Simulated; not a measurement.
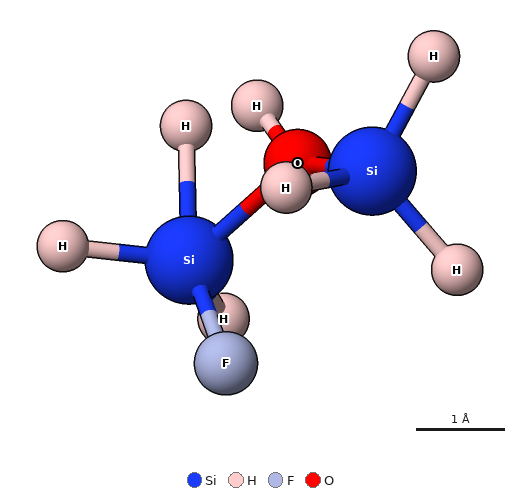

Figure 1. The input geometry (ball-and-stick view, seen at a tilt). Bond lengths as drawn: F–Si 1.67 Å, H–O 1.11 Å, H–Si 1.48 to 1.72 Å and O–Si 1.71 to 1.84 Å.

# Run report: Si2H7OF, molecular dynamics (part 1 of 3)

System: Si2H7OF.
Method: RKS PBE0-D4/def2-SVP.

It belongs to a series of runs on one base structure; here: dynamics from the highest image of the converged band.

## Output
```
Engine: dft, aarch64-unknown-linux-gnu
Functional definition: PBE0
  parameter a = 0.25
  parameter kappa = 0.804
  parameter beta = 0.06672455060314922
  exchange = (1 - a)*pbe_x(kappa = kappa, mu = beta*pi^2/3) + a*exact_x
  correlation = pbe_c(beta = beta)
1007 factors; integrals over basis functions are off by at most 4.9e-4 eV
mean field evaluation 1: about -20610.1924 eV, gradient 4.5e1 eV
mean field evaluation 2: about -20605.6935 eV, gradient 6.8e1 eV
mean field evaluation 4: about -20613.4397 eV, gradient 3.0e0 eV
mean field evaluation 8: about -20613.4544 eV, gradient 1.2e-2 eV
mean field -20613.45435518 eV, -757.5304752516 hartree, gradient 7.3e-5 eV, S^2 0.000000; 0 other end points of the search recorded, 0 dependent functions left out
the calculation of the forces begins
reference -20613.45438400 eV, -757.5304763109 hartree; 26, 26 occupied and 73, 73 virtual orbitals, 1007 factors
md step     0: t =     0.00 fs  T =   100.0 K  F+E_penalty+E_count = -20613.63618115 eV  E_kin = 0.116334 eV  conserved = -20613.51984715 eV  (22 SCF iters)
these checks for a lower state are left out or cut short: starts, cluster_reference, orbital_swaps, neighbouring_geometries, increment
1007 factors; integrals over basis functions are off by at most 5.0e-4 eV
mean field evaluation 16: about -20613.4529 eV, gradient 8.9e-6 eV
mean field -20613.45292706 eV, -757.5304227693 hartree, gradient 2.0e-5 eV, S^2 0.000000; 0 other end points of the search recorded, 0 dependent functions left out
the calculation of the forces begins
reference -20613.45295589 eV, -757.5304238286 hartree; 26, 26 occupied and 73, 73 virtual orbitals, 1007 factors
md step     1: t =     0.50 fs  T =    98.8 K  F+E_penalty+E_count = -20613.63473698 eV  E_kin = 0.114902 eV  conserved = -20613.51983536 eV  (25 SCF iters)
[... from here on the SCF iterations and repeated set-up lines of each step are left out, up to the last step ...]
md step     2: t =     1.00 fs  T =    94.9 K  F+E_penalty+E_count = -20613.63016721 eV  E_kin = 0.110374 eV  conserved = -20613.51979327 eV  (25 SCF iters)
md step     3: t =     1.50 fs  T =    88.9 K  F+E_penalty+E_count = -20613.62315265 eV  E_kin = 0.103425 eV  conserved = -20613.51972747 eV  (25 SCF iters)
md step     4: t =     2.00 fs  T =    81.7 K  F+E_penalty+E_count = -20613.61474381 eV  E_kin = 0.095094 eV  conserved = -20613.51964945 eV  (22 SCF iters)
md step     5: t =     2.50 fs  T =    74.4 K  F+E_penalty+E_count = -20613.60618050 eV  E_kin = 0.086606 eV  conserved = -20613.51957409 eV  (22 SCF iters)
md step     6: t =     3.00 fs  T =    68.0 K  F+E_penalty+E_count = -20613.59866526 eV  E_kin = 0.079151 eV  conserved = -20613.51951431 eV  (22 SCF iters)
md step     7: t =     3.50 fs  T =    63.3 K  F+E_penalty+E_count = -20613.59314472 eV  E_kin = 0.073663 eV  conserved = -20613.51948167 eV  (22 SCF iters)
md step     8: t =     4.00 fs  T =    60.7 K  F+E_penalty+E_count = -20613.59013512 eV  E_kin = 0.070654 eV  conserved = -20613.51948091 eV  (22 SCF iters)
md step     9: t =     4.50 fs  T =    60.3 K  F+E_penalty+E_count = -20613.58964301 eV  E_kin = 0.070132 eV  conserved = -20613.51951134 eV  (22 SCF iters)
md step    10: t =     5.00 fs  T =    61.6 K  F+E_penalty+E_count = -20613.59118823 eV  E_kin = 0.071624 eV  conserved = -20613.51956467 eV  (22 SCF iters)
md step    11: t =     5.50 fs  T =    63.9 K  F+E_penalty+E_count = -20613.59392870 eV  E_kin = 0.074301 eV  conserved = -20613.51962801 eV  (22 SCF iters)
md step    12: t =     6.00 fs  T =    66.3 K  F+E_penalty+E_count = -20613.59685292 eV  E_kin = 0.077164 eV  conserved = -20613.51968915 eV  (22 SCF iters)
md step    13: t =     6.50 fs  T =    68.1 K  F+E_penalty+E_count = -20613.59898796 eV  E_kin = 0.079252 eV  conserved = -20613.51973553 eV  (25 SCF iters)
md step    14: t =     7.00 fs  T =    68.6 K  F+E_penalty+E_count = -20613.59959180 eV  E_kin = 0.079833 eV  conserved = -20613.51975881 eV  (25 SCF iters)
md step    15: t =     7.50 fs  T =    67.5 K  F+E_penalty+E_count = -20613.59828736 eV  E_kin = 0.078532 eV  conserved = -20613.51975511 eV  (25 SCF iters)
md step    16: t =     8.00 fs  T =    64.8 K  F+E_penalty+E_count = -20613.59512550 eV  E_kin = 0.075400 eV  conserved = -20613.51972553 eV  (25 SCF iters)
md step    17: t =     8.50 fs  T =    60.9 K  F+E_penalty+E_count = -20613.59057154 eV  E_kin = 0.070896 eV  conserved = -20613.51967509 eV  (24 SCF iters)
md step    18: t =     9.00 fs  T =    56.6 K  F+E_penalty+E_count = -20613.58542645 eV  E_kin = 0.065813 eV  conserved = -20613.51961314 eV  (23 SCF iters)
md step    19: t =     9.50 fs  T =    52.6 K  F+E_penalty+E_count = -20613.58069058 eV  E_kin = 0.061143 eV  conserved = -20613.51954762 eV  (25 SCF iters)
md step    20: t =    10.00 fs  T =    49.8 K  F+E_penalty+E_count = -20613.57740733 eV  E_kin = 0.057917 eV  conserved = -20613.51949042 eV  (22 SCF iters)
md step    21: t =    10.50 fs  T =    49.0 K  F+E_penalty+E_count = -20613.57648790 eV  E_kin = 0.057037 eV  conserved = -20613.51945088 eV  (22 SCF iters)
md step    22: t =    11.00 fs  T =    50.8 K  F+E_penalty+E_count = -20613.57856156 eV  E_kin = 0.059126 eV  conserved = -20613.51943593 eV  (22 SCF iters)
md step    23: t =    11.50 fs  T =    55.4 K  F+E_penalty+E_count = -20613.58386767 eV  E_kin = 0.064419 eV  conserved = -20613.51944821 eV  (22 SCF iters)
md step    24: t =    12.00 fs  T =    62.5 K  F+E_penalty+E_count = -20613.59221309 eV  E_kin = 0.072727 eV  conserved = -20613.51948573 eV  (22 SCF iters)
md step    25: t =    12.50 fs  T =    71.7 K  F+E_penalty+E_count = -20613.60300487 eV  E_kin = 0.083463 eV  conserved = -20613.51954185 eV  (24 SCF iters)
md step    26: t =    13.00 fs  T =    82.3 K  F+E_penalty+E_count = -20613.61535639 eV  E_kin = 0.095751 eV  conserved = -20613.51960566 eV  (25 SCF iters)
md step    27: t =    13.50 fs  T =    93.3 K  F+E_penalty+E_count = -20613.62825384 eV  E_kin = 0.108589 eV  conserved = -20613.51966521 eV  (25 SCF iters)
md step    28: t =    14.00 fs  T =   104.0 K  F+E_penalty+E_count = -20613.64075124 eV  E_kin = 0.121042 eV  conserved = -20613.51970915 eV  (25 SCF iters)
md step    29: t =    14.50 fs  T =   113.8 K  F+E_penalty+E_count = -20613.65215926 eV  E_kin = 0.132432 eV  conserved = -20613.51972755 eV  (25 SCF iters)
md step    30: t =    15.00 fs  T =   122.5 K  F+E_penalty+E_count = -20613.66219531 eV  E_kin = 0.142480 eV  conserved = -20613.51971568 eV  (25 SCF iters)
md step    31: t =    15.50 fs  T =   130.1 K  F+E_penalty+E_count = -20613.67105669 eV  E_kin = 0.151382 eV  conserved = -20613.51967505 eV  (24 SCF iters)
md step    32: t =    16.00 fs  T =   137.3 K  F+E_penalty+E_count = -20613.67939738 eV  E_kin = 0.159784 eV  conserved = -20613.51961356 eV  (23 SCF iters)
md step    33: t =    16.50 fs  T =   145.0 K  F+E_penalty+E_count = -20613.68820369 eV  E_kin = 0.168659 eV  conserved = -20613.51954446 eV  (23 SCF iters)
md step    34: t =    17.00 fs  T =   154.0 K  F+E_penalty+E_count = -20613.69858648 eV  E_kin = 0.179102 eV  conserved = -20613.51948493 eV  (23 SCF iters)
md step    35: t =    17.50 fs  T =   165.1 K  F+E_penalty+E_count = -20613.71152479 eV  E_kin = 0.192076 eV  conserved = -20613.51944906 eV  (24 SCF iters)
md step    36: t =    18.00 fs  T =   179.0 K  F+E_penalty+E_count = -20613.72763203 eV  E_kin = 0.208184 eV  conserved = -20613.51944767 eV  (24 SCF iters)
md step    37: t =    18.50 fs  T =   195.6 K  F+E_penalty+E_count = -20613.74699643 eV  E_kin = 0.227514 eV  conserved = -20613.51948231 eV  (24 SCF iters)
md step    38: t =    19.00 fs  T =   214.6 K  F+E_penalty+E_count = -20613.76915637 eV  E_kin = 0.249611 eV  conserved = -20613.51954491 eV  (23 SCF iters)
md step    39: t =    19.50 fs  T =   235.2 K  F+E_penalty+E_count = -20613.79321759 eV  E_kin = 0.273596 eV  conserved = -20613.51962154 eV  (22 SCF iters)
md step    40: t =    20.00 fs  T =   256.5 K  F+E_penalty+E_count = -20613.81806309 eV  E_kin = 0.298365 eV  conserved = -20613.51969791 eV  (24 SCF iters)
md step    41: t =    20.50 fs  T =   277.5 K  F+E_penalty+E_count = -20613.84256391 eV  E_kin = 0.322798 eV  conserved = -20613.51976636 eV  (24 SCF iters)
md step    42: t =    21.00 fs  T =   297.3 K  F+E_penalty+E_count = -20613.86569391 eV  E_kin = 0.345866 eV  conserved = -20613.51982763 eV  (24 SCF iters)
md step    43: t =    21.50 fs  T =   315.2 K  F+E_penalty+E_count = -20613.88652384 eV  E_kin = 0.366635 eV  conserved = -20613.51988843 eV  (24 SCF iters)
md step    44: t =    22.00 fs  T =   330.3 K  F+E_penalty+E_count = -20613.90415618 eV  E_kin = 0.384207 eV  conserved = -20613.51994895 eV  (24 SCF iters)
md step    45: t =    22.50 fs  T =   341.9 K  F+E_penalty+E_count = -20613.91773911 eV  E_kin = 0.397739 eV  conserved = -20613.52000004 eV  (24 SCF iters)
md step    46: t =    23.00 fs  T =   349.5 K  F+E_penalty+E_count = -20613.92662383 eV  E_kin = 0.406600 eV  conserved = -20613.52002341 eV  (24 SCF iters, 3 dispersion substeps)
md step    47: t =    23.50 fs  T =   353.0 K  F+E_penalty+E_count = -20613.93062630 eV  E_kin = 0.410620 eV  conserved = -20613.52000603 eV  (24 SCF iters, 3 dispersion substeps)
md step    48: t =    24.00 fs  T =   352.7 K  F+E_penalty+E_count = -20613.93022412 eV  E_kin = 0.410278 eV  conserved = -20613.51994572 eV  (24 SCF iters, 3 dispersion substeps)
md step    49: t =    24.50 fs  T =   349.6 K  F+E_penalty+E_count = -20613.92655880 eV  E_kin = 0.406702 eV  conserved = -20613.51985711 eV  (23 SCF iters, 3 dispersion substeps)
md step    50: t =    25.00 fs  T =   345.1 K  F+E_penalty+E_count = -20613.92119254 eV  E_kin = 0.401428 eV  conserved = -20613.51976496 eV  (22 SCF iters, 3 dispersion substeps)
md step    51: t =    25.50 fs  T =   340.4 K  F+E_penalty+E_count = -20613.91570845 eV  E_kin = 0.396014 eV  conserved = -20613.51969491 eV  (23 SCF iters, 3 dispersion substeps)
md step    52: t =    26.00 fs  T =   336.6 K  F+E_penalty+E_count = -20613.91129752 eV  E_kin = 0.391632 eV  conserved = -20613.51966537 eV  (23 SCF iters, 3 dispersion substeps)
md step    53: t =    26.50 fs  T =   334.2 K  F+E_penalty+E_count = -20613.90846710 eV  E_kin = 0.388785 eV  conserved = -20613.51968173 eV  (23 SCF iters, 3 dispersion substeps)
md step    54: t =    27.00 fs  T =   332.9 K  F+E_penalty+E_count = -20613.90695814 eV  E_kin = 0.387224 eV  conserved = -20613.51973391 eV  (23 SCF iters, 3 dispersion substeps)
md step    55: t =    27.50 fs  T =   331.9 K  F+E_penalty+E_count = -20613.90590217 eV  E_kin = 0.386100 eV  conserved = -20613.51980196 eV  (23 SCF iters, 3 dispersion substeps)
md step    56: t =    28.00 fs  T =   330.3 K  F+E_penalty+E_count = -20613.90416526 eV  E_kin = 0.384308 eV  conserved = -20613.51985694 eV  (24 SCF iters, 3 dispersion substeps)
md step    57: t =    28.50 fs  T =   327.4 K  F+E_penalty+E_count = -20613.90079399 eV  E_kin = 0.380917 eV  conserved = -20613.51987710 eV  (24 SCF iters, 3 dispersion substeps)
md step    58: t =    29.00 fs  T =   322.8 K  F+E_penalty+E_count = -20613.89538519 eV  E_kin = 0.375533 eV  conserved = -20613.51985219 eV  (23 SCF iters, 3 dispersion substeps)
md step    59: t =    29.50 fs  T =   316.7 K  F+E_penalty+E_count = -20613.88824892 eV  E_kin = 0.368457 eV  conserved = -20613.51979153 eV  (24 SCF iters, 3 dispersion substeps)
md step    60: t =    30.00 fs  T =   309.9 K  F+E_penalty+E_count = -20613.88027950 eV  E_kin = 0.360564 eV  conserved = -20613.51971580 eV  (24 SCF iters, 3 dispersion substeps)
md step    61: t =    30.50 fs  T =   303.4 K  F+E_penalty+E_count = -20613.87262363 eV  E_kin = 0.352975 eV  conserved = -20613.51964910 eV  (24 SCF iters, 3 dispersion substeps)
md step    62: t =    31.00 fs  T =   298.0 K  F+E_penalty+E_count = -20613.86632332 eV  E_kin = 0.346721 eV  conserved = -20613.51960205 eV  (24 SCF iters, 3 dispersion substeps)
md step    63: t =    31.50 fs  T =   294.5 K  F+E_penalty+E_count = -20613.86214221 eV  E_kin = 0.342573 eV  conserved = -20613.51956881 eV  (25 SCF iters, 3 dispersion substeps)
md step    64: t =    32.00 fs  T =   293.2 K  F+E_penalty+E_count = -20613.86062736 eV  E_kin = 0.341090 eV  conserved = -20613.51953738 eV  (25 SCF iters, 3 dispersion substeps)
md step    65: t =    32.50 fs  T =   294.7 K  F+E_penalty+E_count = -20613.86228552 eV  E_kin = 0.342785 eV  conserved = -20613.51950007 eV  (25 SCF iters, 3 dispersion substeps)
md step    66: t =    33.00 fs  T =   299.3 K  F+E_penalty+E_count = -20613.86769902 eV  E_kin = 0.348238 eV  conserved = -20613.51946092 eV  (25 SCF iters, 3 dispersion substeps)
md step    67: t =    33.50 fs  T =   307.8 K  F+E_penalty+E_count = -20613.87746766 eV  E_kin = 0.358034 eV  conserved = -20613.51943363 eV  (25 SCF iters, 3 dispersion substeps)
md step    68: t =    34.00 fs  T =   320.3 K  F+E_penalty+E_count = -20613.89199870 eV  E_kin = 0.372563 eV  conserved = -20613.51943520 eV  (25 SCF iters, 3 dispersion substeps)
md step    69: t =    34.50 fs  T =   336.8 K  F+E_penalty+E_count = -20613.91125135 eV  E_kin = 0.391775 eV  conserved = -20613.51947617 eV  (25 SCF iters, 3 dispersion substeps)
md step    70: t =    35.00 fs  T =   356.7 K  F+E_penalty+E_count = -20613.93456762 eV  E_kin = 0.415011 eV  conserved = -20613.51955636 eV  (24 SCF iters, 3 dispersion substeps)
md step    71: t =    35.50 fs  T =   379.1 K  F+E_penalty+E_count = -20613.96067041 eV  E_kin = 0.441007 eV  conserved = -20613.51966381 eV  (23 SCF iters, 3 dispersion substeps)
md step    72: t =    36.00 fs  T =   402.4 K  F+E_penalty+E_count = -20613.98785041 eV  E_kin = 0.468073 eV  conserved = -20613.51977697 eV  (24 SCF iters, 3 dispersion substeps)
md step    73: t =    36.50 fs  T =   425.0 K  F+E_penalty+E_count = -20614.01430085 eV  E_kin = 0.494430 eV  conserved = -20613.51987049 eV  (24 SCF iters, 3 dispersion substeps)
md step    74: t =    37.00 fs  T =   445.8 K  F+E_penalty+E_count = -20614.03850685 eV  E_kin = 0.518581 eV  conserved = -20613.51992545 eV  (24 SCF iters, 3 dispersion substeps)
md step    75: t =    37.50 fs  T =   463.9 K  F+E_penalty+E_count = -20614.05955257 eV  E_kin = 0.539618 eV  conserved = -20613.51993456 eV  (23 SCF iters, 3 dispersion substeps)
md step    76: t =    38.00 fs  T =   479.1 K  F+E_penalty+E_count = -20614.07723176 eV  E_kin = 0.557324 eV  conserved = -20613.51990756 eV  (23 SCF iters, 3 dispersion substeps)
md step    77: t =    38.50 fs  T =   491.7 K  F+E_penalty+E_count = -20614.09190142 eV  E_kin = 0.572035 eV  conserved = -20613.51986659 eV  (22 SCF iters, 3 dispersion substeps)
md step    78: t =    39.00 fs  T =   502.3 K  F+E_penalty+E_count = -20614.10414968 eV  E_kin = 0.584316 eV  conserved = -20613.51983381 eV  (23 SCF iters, 3 dispersion substeps)
md step    79: t =    39.50 fs  T =   511.1 K  F+E_penalty+E_count = -20614.11445838 eV  E_kin = 0.594638 eV  conserved = -20613.51982030 eV  (23 SCF iters, 3 dispersion substeps)
md step    80: t =    40.00 fs  T =   518.5 K  F+E_penalty+E_count = -20614.12303988 eV  E_kin = 0.603219 eV  conserved = -20613.51982097 eV  (23 SCF iters, 3 dispersion substeps)
md step    81: t =    40.50 fs  T =   524.4 K  F+E_penalty+E_count = -20614.12991164 eV  E_kin = 0.610091 eV  conserved = -20613.51982077 eV  (23 SCF iters, 3 dispersion substeps)
md step    82: t =    41.00 fs  T =   528.9 K  F+E_penalty+E_count = -20614.13511018 eV  E_kin = 0.615302 eV  conserved = -20613.51980866 eV  (23 SCF iters, 3 dispersion substeps)
md step    83: t =    41.50 fs  T =   532.2 K  F+E_penalty+E_count = -20614.13886014 eV  E_kin = 0.619077 eV  conserved = -20613.51978323 eV  (23 SCF iters, 3 dispersion substeps)
md step    84: t =    42.00 fs  T =   534.5 K  F+E_penalty+E_count = -20614.14158470 eV  E_kin = 0.621830 eV  conserved = -20613.51975434 eV  (23 SCF iters, 3 dispersion substeps)
md step    85: t =    42.50 fs  T =   536.4 K  F+E_penalty+E_count = -20614.14374908 eV  E_kin = 0.624013 eV  conserved = -20613.51973655 eV  (23 SCF iters, 3 dispersion substeps)
md step    86: t =    43.00 fs  T =   538.0 K  F+E_penalty+E_count = -20614.14563264 eV  E_kin = 0.625891 eV  conserved = -20613.51974121 eV  (23 SCF iters, 3 dispersion substeps)
md step    87: t =    43.50 fs  T =   539.3 K  F+E_penalty+E_count = -20614.14715112 eV  E_kin = 0.627381 eV  conserved = -20613.51977022 eV  (23 SCF iters, 3 dispersion substeps)
md step    88: t =    44.00 fs  T =   539.8 K  F+E_penalty+E_count = -20614.14782465 eV  E_kin = 0.628009 eV  conserved = -20613.51981553 eV  (24 SCF iters, 3 dispersion substeps)
md step    89: t =    44.50 fs  T =   539.0 K  F+E_penalty+E_count = -20614.14692243 eV  E_kin = 0.627065 eV  conserved = -20613.51985744 eV  (24 SCF iters, 3 dispersion substeps)
md step    90: t =    45.00 fs  T =   536.3 K  F+E_penalty+E_count = -20614.14376847 eV  E_kin = 0.623895 eV  conserved = -20613.51987324 eV  (24 SCF iters, 3 dispersion substeps)
md step    91: t =    45.50 fs  T =   531.5 K  F+E_penalty+E_count = -20614.13810616 eV  E_kin = 0.618261 eV  conserved = -20613.51984518 eV  (24 SCF iters, 3 dispersion substeps)
md step    92: t =    46.00 fs  T =   524.9 K  F+E_penalty+E_count = -20614.13037922 eV  E_kin = 0.610609 eV  conserved = -20613.51976976 eV  (24 SCF iters, 3 dispersion substeps)
md step    93: t =    46.50 fs  T =   517.6 K  F+E_penalty+E_count = -20614.12177630 eV  E_kin = 0.602111 eV  conserved = -20613.51966525 eV  (24 SCF iters, 3 dispersion substeps)
md step    94: t =    47.00 fs  T =   510.9 K  F+E_penalty+E_count = -20614.11395157 eV  E_kin = 0.594389 eV  conserved = -20613.51956285 eV  (24 SCF iters, 3 dispersion substeps)
md step    95: t =    47.50 fs  T =   506.3 K  F+E_penalty+E_count = -20614.10851771 eV  E_kin = 0.589021 eV  conserved = -20613.51949639 eV  (24 SCF iters, 3 dispersion substeps)
md step    96: t =    48.00 fs  T =   504.6 K  F+E_penalty+E_count = -20614.10653211 eV  E_kin = 0.587050 eV  conserved = -20613.51948171 eV  (25 SCF iters, 3 dispersion substeps)
```

Cost: the PBE0-D4/def2-SVP dynamics run behind this (11 atoms in its input) took 6 min of wall time on 2 threads of Arm Neoverse V2, with a peak memory of 0.2 GiB. Command: `dft run input.yaml --threads 2 --pin off --max-ram 3072MiB --backend cpu --events-out ev --progress --plain --runs-dir out`. The host was shared, so the time is rough. The program was a development build.
